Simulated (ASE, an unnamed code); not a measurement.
# Wurtzite SiC, size series (300 atoms): support functions against a reference

Wanted: errors and times of a linear-scaling basis for wurtzite SiC, size series (300 atoms). A setting counts as converged where the r.m.s. difference of forces stays under 1 % of the r.m.s. force.

Program: the unnamed code. Level of theory: Kohn-Sham DFT, PBE, PAW (set soft_2), plane waves. Results are calculated unless marked as measured.

## Step 1: Set-up

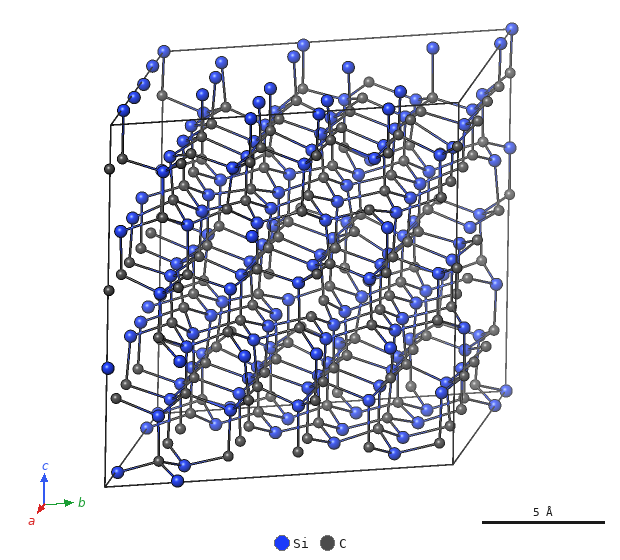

The cell as given, slightly off an axis (silicon blue, carbon dark grey). Bonds to atoms that aren't drawn are left out. Some periodic images of atoms are drawn too.

The cell holds 300 atoms: 150 Si and 150 C. Its edges and angles: a = 15.380 Å, b = 15.380 Å, c = 15.144 Å, α = 90.0°, β = 90.0°, γ = 120.0°. It derives from SiC (wurtzite), repeated 5×5×3. Wurtzite SiC (a = 3.076 Å, c = 5.048 Å), 5 x 5 x 3 conventional cells; every coordinate displaced by a Gaussian of 0.08 Å.

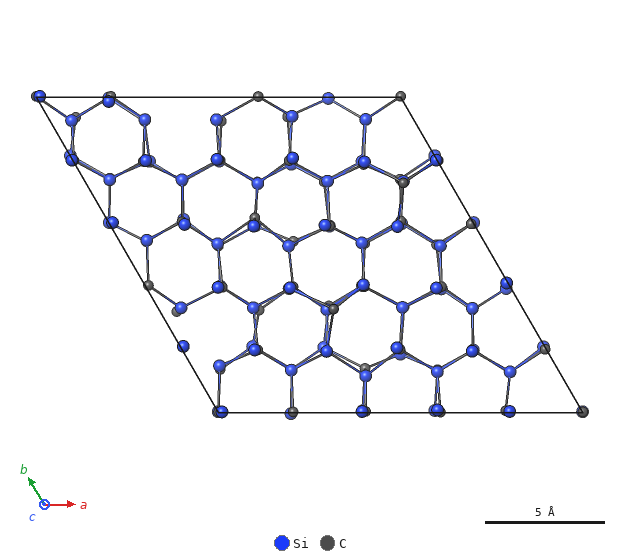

A slice 6 Å thick through the middle of the cell. Bonds to atoms that aren't drawn are left out.

What the set-up can't give: The Brillouin zone is sampled at Γ only, in a cell whose shortest periodic width is 13 Å.

## Step 2: Plane-wave single point

The first run fixes the reference, at a cutoff of 420 eV.

input.yaml reads:

```yaml
crystal:
  lattice:
    - [15.38, 0.0, 0.0]
    - [-7.69, 13.31947, 0.0]
    - [0.0, 0.0, 15.144]
  atoms:
    - { symbol: Si, position: [0.0072, 0.00252, 0.00136] }
    - { symbol: C, position: [0.06298, 0.13689, 0.04325] }
    - { symbol: Si, position: [0.06554, 0.13664, 0.16935] }
    - { symbol: C, position: [0.00401, 0.00547, 0.20504] }
    - { symbol: Si, position: [0.00079, 0.00345, 0.32823] }
    - { symbol: C, position: [0.0732, 0.13752, 0.37351] }
    - { symbol: Si, position: [0.07697, 0.14874, 0.50103] }
    - { symbol: C, position: [0.00134, 0.00285, 0.54285] }
    - { symbol: Si, position: [0.01074, 0.00269, 0.67354] }
    - { symbol: C, position: [0.07422, 0.1262, 0.70974] }
    - { symbol: Si, position: [0.06617, 0.12833, 0.83558] }
    - { symbol: C, position: [0.00073, 0.99843, 0.87878] }
    - { symbol: Si, position: [0.00195, 0.20921, 0.00422] }
    - { symbol: C, position: [0.06051, 0.33428, 0.03868] }
    - { symbol: Si, position: [0.05747, 0.32962, 0.17323] }
    - { symbol: C, position: [0.00452, 0.2085, 0.21421] }
    - { symbol: Si, position: [0.9964, 0.20915, 0.33338] }
    - { symbol: C, position: [0.04578, 0.32075, 0.37488] }
    - { symbol: Si, position: [0.06324, 0.33251, 0.51172] }
    - { symbol: C, position: [0.99682, 0.20124, 0.53811] }
    - { symbol: Si, position: [0.00859, 0.21061, 0.66254] }
    - { symbol: C, position: [0.06177, 0.31763, 0.71556] }
    - { symbol: Si, position: [0.05923, 0.33247, 0.82503] }
    - { symbol: C, position: [0.99351, 0.20321, 0.87971] }
    - { symbol: Si, position: [0.00088, 0.4026, 0.99281] }
    - { symbol: C, position: [0.07736, 0.5277, 0.04067] }
    - { symbol: Si, position: [0.0534, 0.5261, 0.17281] }
    - { symbol: C, position: [0.00215, 0.40928, 0.21475] }
    - { symbol: Si, position: [0.98626, 0.39369, 0.3341] }
    - { symbol: C, position: [0.07281, 0.54214, 0.3834] }
    - { symbol: Si, position: [0.07642, 0.54682, 0.50995] }
    - { symbol: C, position: [0.00939, 0.40361, 0.54433] }
    [... 262 atom lines left out ...]
    - { symbol: Si, position: [0.86857, 0.9298, 0.50551] }
    - { symbol: C, position: [0.79143, 0.78691, 0.54473] }
    - { symbol: Si, position: [0.79794, 0.79494, 0.66828] }
    - { symbol: C, position: [0.86577, 0.9343, 0.7147] }
    - { symbol: Si, position: [0.86296, 0.92837, 0.83156] }
    - { symbol: C, position: [0.79432, 0.7976, 0.88167] }
kpoints:
  mp_grid: { grid: [1, 1, 1] }
hamiltonian:
  xc: pbe
scf:
  occupations: { method: fixed }
output:
  forces: true
  stress: true
  populations: true
  dos:
    method: { smearing: { sigma: 0.08 } }
    de: 0.1
    projected: { site_lists: { C: [C], Si: [Si] } }
  eigenvalues: true
```

On the command line:

```console
$ dft run input.yaml --threads 32 --pin off --max-ram 92160MiB --backend cuda --events-out ev --progress --plain --runs-dir out --max-vram 78GiB
```

Numbers of over 12 decimals in the logs are rounded to 6 here.

Output:

```text
Engine: dft, aarch64-unknown-linux-gnu
Pseudopotentials: kind: paw
Pseudopotential: Si, paw, valence charge 4, recommended cutoff 420 eV (normal), Si.paw
Pseudopotential: C, paw, valence charge 4, recommended cutoff 420 eV (normal), C.paw
[... 5 lines on functional and potentials left out ...]
device memory: the entry about to start is reckoned to put 10.1 GiB on a device that reports 132.0 GiB free (of which the cap on the GPU budget leaves the run 78.0 GiB)
GPU FFT provider: cuFFT
GPU libraries: cuBLAS 13.8.1, cuFFT 12.4.0, cuSOLVER 12.3.2
GPU matrix products: emulated (plane waves: as basis.precision tells), large ones in fixed point in workspaces of 1.00 GiB
Crystal: 300 atoms, lattice volume = 3102.301 Å³
Basis set: ecut = 420 eV, 60603 PW (Γ), exchange–correlation on 216×216×216 points (8 copies of the dense FFT grid, shifted against one another)
Bands: 900, of which v1, the nominal top of the filled ones, is band 600 counted from 1 (599 counted from 0)
Symmetry: 1 space group operations
Space group: P1 (ITA 1), of the structure as read, at distance tolerance 1.5e-4 Å
k-points: 1
[... 5 lines on functional and potentials left out ...]
Initial density: superposition of atomic densities (neutral atoms: chi_scale 0, normalization atom), corrected by the library's trained network
Initial wavefunctions: pseudopotential atomic-orbital guess
GPU buffer pool allocated for 1259712 grid points (all kernels)
GPU transforms: local potential and band sums: pruned to the plane-wave sphere, on 108×108×108
Functional: x = pbe(κ = 0.804, μ = 0.219515), c = pbe(β = 0.066725)
SCF iter   1: F=—  HF=-132991.728170 eV  |F-HF|=—  |Δ(HF+E_count)|=         —  Δρ=2.88e-3  dr2=4.50e-1  ethr=1.77e-3  ⟨swp⟩=5.0  Hψ=3314  notcnv=0  defer=297
preconditioner: auto → Resta (q_TF=auto, 2.329 Å⁻¹)  ε∞=4.9  [insulator: Δε(μ)=1.909 eV  Ē_g=11.732 eV  n_scr=658 (ndim 8)  ℏωp=23.1 eV  f_vac=0.000  ε∞_Penn≈4.9]
SCF iter   2: F=—  HF=-132991.675982 eV  |F-HF|=—  |Δ(HF+E_count)|=   5.22e-2  Δρ=1.52e-3  dr2=7.54e-2  ethr=3.75e-5  ⟨swp⟩=3.0  Hψ=1425  notcnv=0  defer=298
SCF iter   3: F=—  HF=-132991.673065 eV  |F-HF|=—  |Δ(HF+E_count)|=   2.92e-3  Δρ=4.43e-4  dr2=5.97e-3  ethr=6.29e-6  ⟨swp⟩=4.0  Hψ=1208  notcnv=0  defer=298
SCF iter   4: F=—  HF=-132991.677022 eV  |F-HF|=—  |Δ(HF+E_count)|=   3.96e-3  Δρ=1.18e-4  dr2=3.98e-4  ethr=4.98e-7  ⟨swp⟩=2.0  Hψ=969  notcnv=0  defer=298
SCF iter   5: F=—  HF=-132991.677122 eV  |F-HF|=—  |Δ(HF+E_count)|=   1.00e-4  Δρ=3.09e-5  dr2=2.54e-5  ethr=3.31e-8  ⟨swp⟩=2.0  Hψ=1169  notcnv=0  defer=297
SCF iter   6: F=—  HF=-132991.676970 eV  |F-HF|=—  |Δ(HF+E_count)|=   1.51e-4  Δρ=1.13e-5  dr2=4.76e-6  ethr=2.12e-9  ⟨swp⟩=2.0  Hψ=1500  notcnv=0  defer=297
SCF iter   7: F=—  HF=-132991.676971 eV  |F-HF|=—  |Δ(HF+E_count)|=   2.75e-7  Δρ=3.24e-6  dr2=3.32e-7  ethr=3.97e-10  ⟨swp⟩=2.0  Hψ=1151  notcnv=0  defer=297
SCF iter   8: F=-132991.676971 eV  HF=-132991.676971 eV  |F-HF|=2.91e-10  |Δ(HF+E_count)|=   1.41e-7  Δρ=7.78e-7  dr2=2.33e-8  ethr=8.33e-12  ⟨swp⟩=16.0  Hψ=5875  notcnv=0
SCF 1 converged in 8 iterations: F = -132991.676971 eV  dr2 = 2.33e-8
  greatest PAW one-centre occupation: 0.694 electrons in one spin orbital (limit 2), on the C atom at site 237 (counted from 0), in its partial waves of l = 0
SCF converged after 8 iterations
Free energy (F): -132991.676971 eV
Harris-Foulkes:  -132991.676971 eV  (|F-HF|=2.91e-10)
Internal energy: -132991.676971 eV  (E = F + TS)
E sigma→0 (E₀):  -132991.676971 eV
Fermi energy:    9.941431 eV
--- Per-component energies (eV) ---
  E_band       = 4284.504569
  E_kinetic    = 20484.049763
  E_local      = -16370.130487  (includes V_loc(G=0)·N_el)
  E_nonlocal   = 7848.747448
  E_hartree    = 5078.577349
  E_xc         = -15856.948456
  E_vxc        = -16443.382995  (∫ρ·V_xc dr)
  E_paw        = -91823.374374  (= ΣΔE_a)
  E_vpaw       = -1391.933351  (= ΣTr[D̂ρ^β])
  E_aug_tail   = 0.002063  (compensation charges beyond the density's cutoff)
  E_ewald      = -42352.600277
  E_smearing   = -0.000000  (= −TS)
  E_closure    = 0.000000  (closes the sum)
  Σ components = -132991.676971   (vs F -132991.676971, Δ=0.00e0)
--- Forces (eV/Å), atoms counted from 1 ---
[... 300 lines of forces left out ...]
  max |Σ_I F_I| component: 2.79e-5 eV/Å
--- Stress (GPa, compression-positive) ---
        8.998383       0.523146      -0.599879
        0.523145      11.308770       0.316095
       -0.599879       0.316094       9.716747
  P = ⅓ Tr σ = 10.0080 GPa (100.080 kbar)
--- Band table (eV) ---
[... left out ...]
--- Löwdin populations: 300 sites ---
  site symbol       q [e]
[... 300 lines, one an atom, left out ...]
  spilling = 0.010477 (of n_electrons = 1200.000000)
```

It took 5.1 s on 1 × NVIDIA GB200 with 32 threads of Arm Neoverse V2, shared host; peak memory 1.6 GiB.

That memory is the host's; the program planned up to 10.1 GiB on the GPU. Forces of this run were stored rounded, and per-atom blocks of the log weren't kept.

Read from the output:

```
free energy                                      : -132991.6770 eV
free energy per atom                             : -443.3056 eV/atom
SCF cycles                                       : 8
pressure                                         : 10.01 GPa
r.m.s. force component                           : 2.761 eV/Å
longest force                                    : 22.56 eV/Å
Fermi energy                                     : 9.941 eV
gap (highest filled to lowest empty level) : 1.832 eV
spilling of the projection                       : 0.01048
```

Length of the force by element:

| element | coordination | atoms | mean length of the force (eV/Å) | spread | least | most |
| --- | --- | --- | --- | --- | --- | --- |
| C | all | 150 | 3.91 | 2.66 | 0.514 | 21.0 |
| Si | all | 150 | 4.00 | 2.73 | 0.768 | 22.6 |

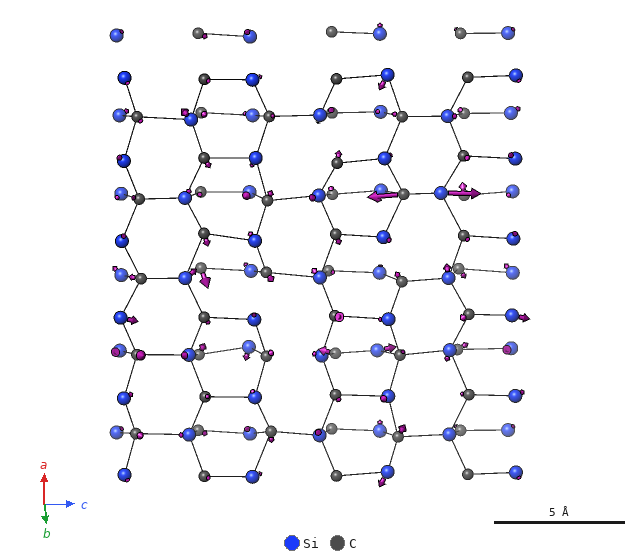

Forces as arrows; the longest in the cell is 22.6 eV/Å. Drawn is a slice 4 Å thick, seen along the normal of the ac plane. Bonds to atoms that aren't drawn are left out.

Löwdin charges by element (they lack the spilled electrons, 0.042 e an atom on average):

| element | coordination | atoms | mean charge (e) | spread | least | most |
| --- | --- | --- | --- | --- | --- | --- |
| C | all | 150 | -0.998 | 0.0383 | -1.14 | -0.911 |
| Si | all | 150 | 1.08 | 0.0455 | 0.945 | 1.22 |

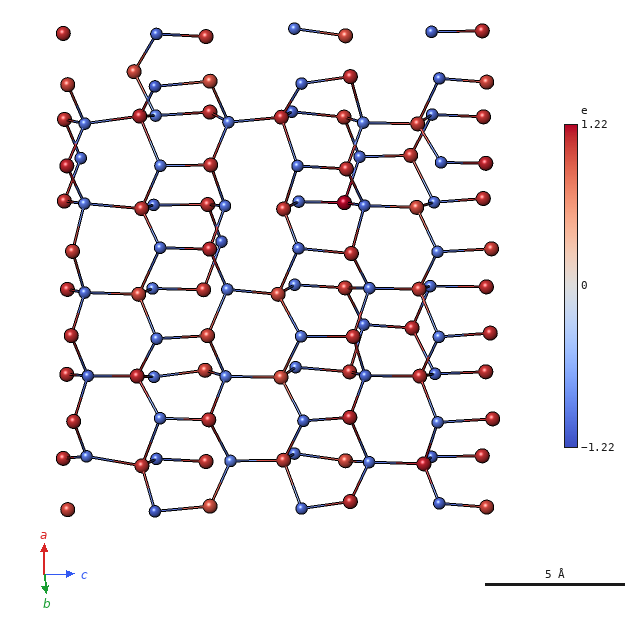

Atoms coloured by Löwdin charge. Drawn is a slice 4 Å thick, seen along the normal of the ac plane. Bonds to atoms that aren't drawn are left out.

Density of states as counts of states in windows of 1 eV (from the Fermi level), total and some projections:

| from (eV) | to (eV) | total | C p | Si p | Si s | C s |
| --- | --- | --- | --- | --- | --- | --- |
| -17 | -16 | 2.0 | 0.0 | 0.1 | 1.1 | 0.8 |
| -16 | -15 | 21.8 | 1.2 | 4.4 | 8.1 | 7.9 |
| -15 | -14 | 33.1 | 2.3 | 8.4 | 10.0 | 12.1 |
| -14 | -13 | 63.9 | 5.2 | 18.0 | 15.5 | 24.7 |
| -13 | -12 | 61.1 | 4.4 | 17.9 | 11.6 | 26.9 |
| -12 | -11 | 77.8 | 4.3 | 24.7 | 9.8 | 38.5 |
| -11 | -10 | 40.2 | 1.8 | 14.0 | 2.5 | 21.6 |
| -10 | -9 | 2.5 | 1.2 | 0.7 | 0.5 | 0.1 |
| -9 | -8 | 71.2 | 35.8 | 12.4 | 19.5 | 3.3 |
| -8 | -7 | 80.4 | 39.5 | 13.8 | 19.3 | 7.4 |
| -7 | -6 | 86.1 | 43.4 | 21.9 | 11.6 | 8.6 |
| -6 | -5 | 87.4 | 47.0 | 25.4 | 7.0 | 7.3 |
| -5 | -4 | 121.2 | 72.1 | 36.4 | 7.2 | 4.5 |
| -4 | -3 | 140.4 | 88.6 | 37.8 | 6.5 | 5.7 |
| -3 | -2 | 139.0 | 96.7 | 34.1 | 2.8 | 3.2 |
| -2 | -1 | 120.5 | 89.3 | 25.9 | 1.5 | 1.4 |
| -1 | 0 | 49.9 | 40.9 | 6.7 | 0.4 | 0.4 |
| 0 | 1 | 1.2 | 1.1 | 0.1 | 0.0 | 0.0 |
| 1 | 2 | 2.9 | 0.6 | 1.4 | 0.2 | 0.3 |
| 2 | 3 | 51.7 | 6.6 | 22.7 | 5.7 | 8.0 |
| 3 | 4 | 80.7 | 12.7 | 36.4 | 7.6 | 10.1 |
| 4 | 5 | 95.5 | 16.9 | 39.3 | 12.1 | 10.9 |

The curve was stored every 0.100 eV, coarse against its broadening of 0.08 eV, so these counts are rough.

With fixed occupations the program's Fermi level is the highest filled level; weight inside the gap is the broadening of levels at its edges.

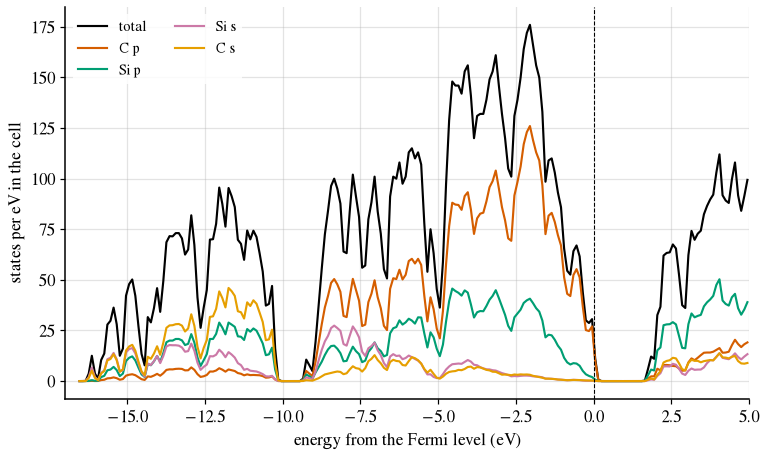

Total and projected density of states, with the broadening of the input.

Not all projections were asked for or kept, so they needn't add up to the total.

The levels nearest the highest filled one (over half full), pooled over k-points and spins:

| level less the highest filled one (eV) | occupation |
| --- | --- |
| -0.339 | 2 |
| -0.252 | 2 |
| -0.204 | 2 |
| -0.0994 | 2 |
| -0.0729 | 2 |
| 0 | 2 |
| 1.83 | 0 |
| 2.03 | 0 |
| 2.07 | 0 |
| 2.11 | 0 |
| 2.21 | 0 |
| 2.23 | 0 |

Mean Löwdin charges: C -1.00, Si +1.08 e (they miss 1.0 % of the electrons, so they add up to more than the cell's charge).

## Step 3: Distances and neighbours

Bonds and neighbours are counted at the geometry of the runs.

Density 3.22 g/cm³, 10.34 Å³ an atom.

Pair distribution functions g(r), in bins of 0.2 Å:

| r (Å) | total | C-C | C-Si | Si-Si |
| --- | --- | --- | --- | --- |
| 1.40 | 0.01 | 0.00 | 0.03 | 0.00 |
| 1.60 | 0.27 | 0.00 | 0.55 | 0.00 |
| 1.80 | 2.43 | 0.00 | 4.85 | 0.00 |
| 2.00 | 1.80 | 0.00 | 3.61 | 0.00 |
| 2.20 | 0.13 | 0.00 | 0.26 | 0.00 |
| 2.40 | 0.00 | 0.00 | 0.00 | 0.00 |
| 2.60 | 0.00 | 0.02 | 0.00 | 0.00 |
| 2.80 | 0.35 | 0.78 | 0.01 | 0.62 |
| 3.00 | 2.81 | 5.13 | 0.25 | 5.61 |
| 3.20 | 2.29 | 4.13 | 0.55 | 3.90 |
| 3.40 | 0.66 | 0.35 | 1.01 | 0.28 |
| 3.60 | 1.73 | 0.00 | 3.46 | 0.00 |
| 3.80 | 0.59 | 0.00 | 1.18 | 0.00 |
| 4.00 | 0.06 | 0.05 | 0.07 | 0.04 |
| 4.20 | 0.64 | 0.79 | 0.45 | 0.84 |
| 4.40 | 1.58 | 1.48 | 1.72 | 1.42 |
| 4.60 | 0.88 | 0.27 | 1.47 | 0.30 |
| 4.80 | 0.98 | 0.07 | 1.91 | 0.05 |
| 5.00 | 0.39 | 0.54 | 0.27 | 0.49 |
| 5.20 | 1.11 | 2.14 | 0.01 | 2.25 |
| 5.40 | 1.44 | 2.65 | 0.19 | 2.72 |
| 5.60 | 0.90 | 0.53 | 1.31 | 0.43 |
| 5.80 | 1.15 | 1.25 | 1.01 | 1.30 |
| 6.00 | 1.25 | 1.80 | 0.71 | 1.75 |
| 6.20 | 1.07 | 0.89 | 1.27 | 0.85 |
| 6.40 | 1.22 | 0.12 | 2.30 | 0.14 |
| 6.60 | 0.74 | 0.14 | 1.35 | 0.12 |
| 6.80 | 0.92 | 1.04 | 0.80 | 1.05 |

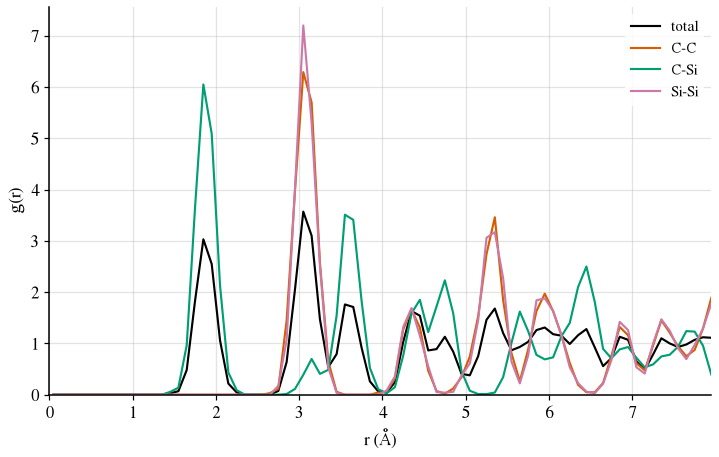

Pair distribution functions.

Bonds by pair of elements; cutoffs follow the first minimum of g(r), held within bounds set by covalent radii, and pairs that aren't listed don't count as bonded (cutoffs were set anew for this text, so counts can differ from the run's own analysis):

| pair A-B | cutoff (Å) | bonds | mean length (Å) | spread (Å) | shortest (Å) | B about A | A about B |
| --- | --- | --- | --- | --- | --- | --- | --- |
| C-Si | 2.28 | 600 | 1.89 | 0.117 | 1.44 | 4 | 4 |

How many atoms have how many bonded neighbours:

| element | mean | 4 |
| --- | --- | --- |
| C | 4 | 150 |
| Si | 4 | 150 |

Bond angles (no mean is given where the spread exceeds 20°):

| angle | count | mean (°) | spread (°) |
| --- | --- | --- | --- |
| Si-C-Si | 900 | 109 | 5.2 |
| C-Si-C | 900 | 109 | 5.2 |

Rings of the network by King's shortest-path rule, up to 12 atoms, one path for each pair of neighbours; H, halogens, alkali and alkaline-earth atoms are left out, and the last column divides by all other atoms, bonded or not:

| ring size (atoms) | rings | per network atom |
| --- | --- | --- |
| 6 | 583 | 1.94 |

For some of the pairs, g(r) has its first main peak near 3.08 Å (C-C), 1.88 Å (C-Si) and 3.08 Å (Si-Si). With the cutoffs above, all C atoms have 4 and all Si atoms have 4 bonded neighbours. The Si-C-Si angle averages 109° with a spread of 5°. All rings counted have 6 atoms.

(Part 1 of 2 ends here.)

[Logs are printed without paths, hosts, clocks, repeated set-up lines and the standing remarks that a program may print on its own settings, such as how far it seeks lower states.]

[Hosts, paths, dates, database ids (printed as entryN), source tags and the programs' standing remarks are cut or masked in the printed files.]
